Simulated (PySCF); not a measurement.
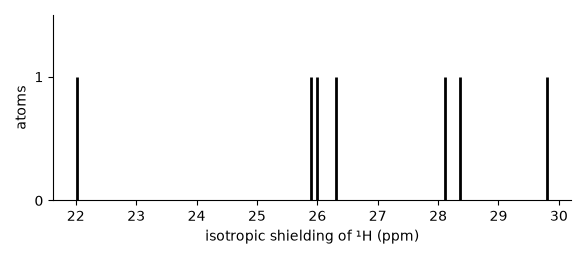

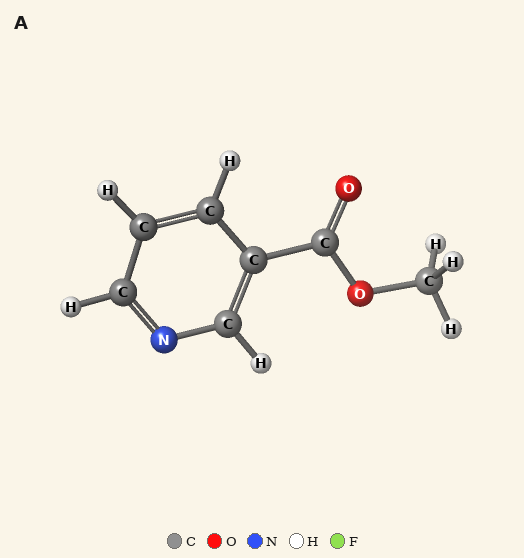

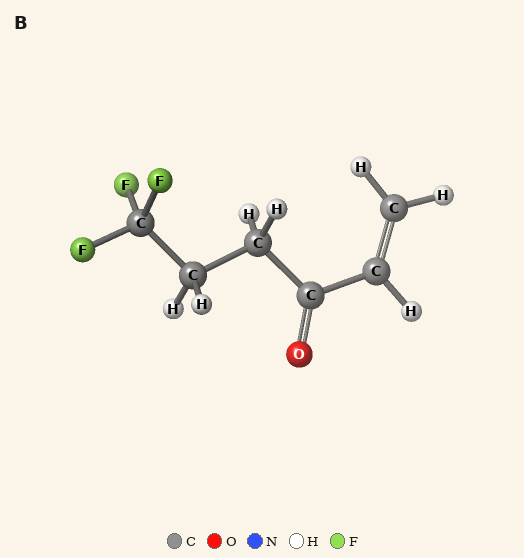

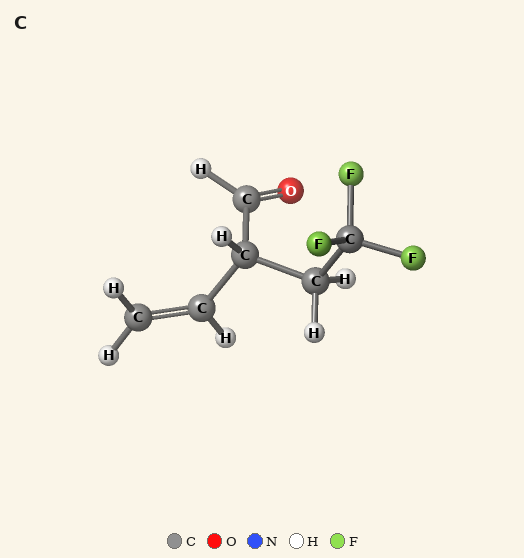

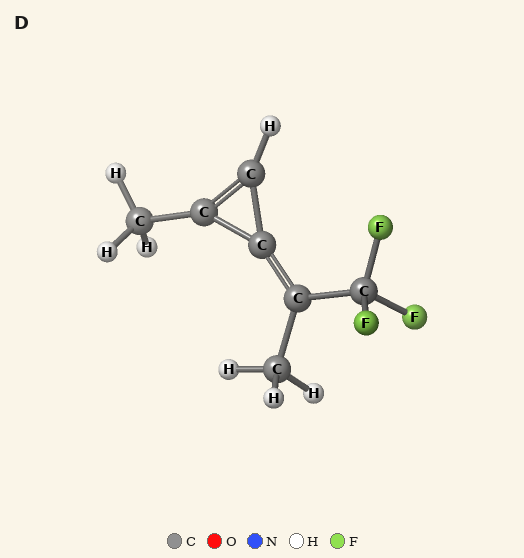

The sticks are computed shieldings of one of the molecules, for one fixed geometry (GFN2-xTB) with near-equal lines merged to their mean. Low shielding means a high chemical shift. Method: GIAO PBE0/pcSseg-1 NMR shielding, non-relativistic, gas phase (PySCF 2.14.0).

Match the spectrum to a structure.

Answer. C, `C=C[C@H](C=O)CC(F)(F)F`. Its 7 H atoms give lines at 22.02, 25.90, 25.99, 26.30, 28.12, 28.35, 29.81 ppm.

Cost: 4 timed runs behind this (PBE0/pcSseg-1 NMR shielding; inputs of 17 atoms) took 33 to 37 s of wall time each, on one thread (processor not recorded).
